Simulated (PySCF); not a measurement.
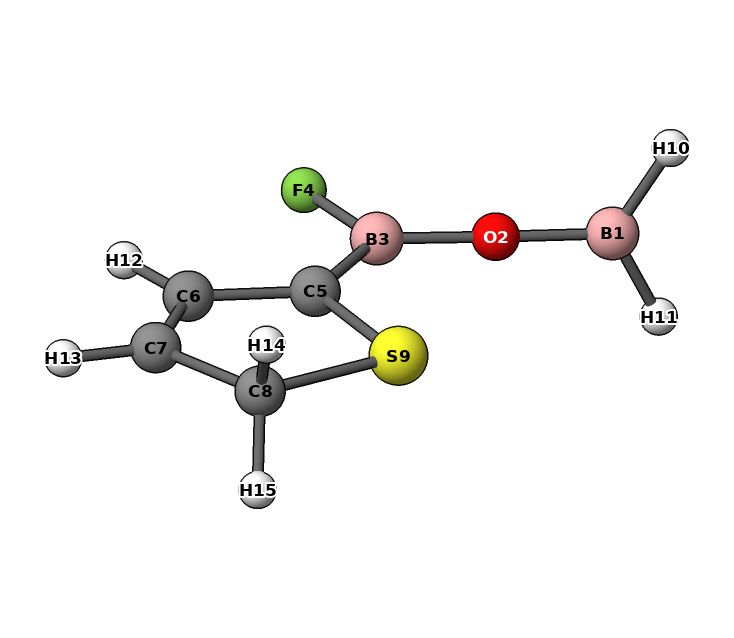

The questions are on Mulliken spin populations. State: neutral, doublet. The geometry was computed by an optimisation with GFN2-xTB. No frequency run is at hand to confirm it as a minimum. Method: UKS B3LYP, pcH-1 on B C F H O S, non-relativistic (PySCF 2.14.0).

List the Mulliken spin populations.

```
atom  value (e)
  B1      −0.01
  O2       0.02
  B3       0.06
  F4       0.01
  C5       0.48
  C6      −0.19
  C7       0.41
  C8      −0.05
  S9       0.19
 H10       0.00
 H11       0.00
 H12       0.01
 H13      −0.02
 H14       0.04
 H15       0.04
```

Mulliken values depend strongly on the basis set. The geometry is semi-empirical. Around B such bond lengths and angles can be off by a tenth of an ångström or more and by several degrees, and values that hang on the shape move with them.

The PySCF run behind this (15 atoms in its input) needed 2.2 min of wall time on one thread of Arm Neoverse V2, with a peak memory of 1 GiB. The host was shared, so the time is rough.
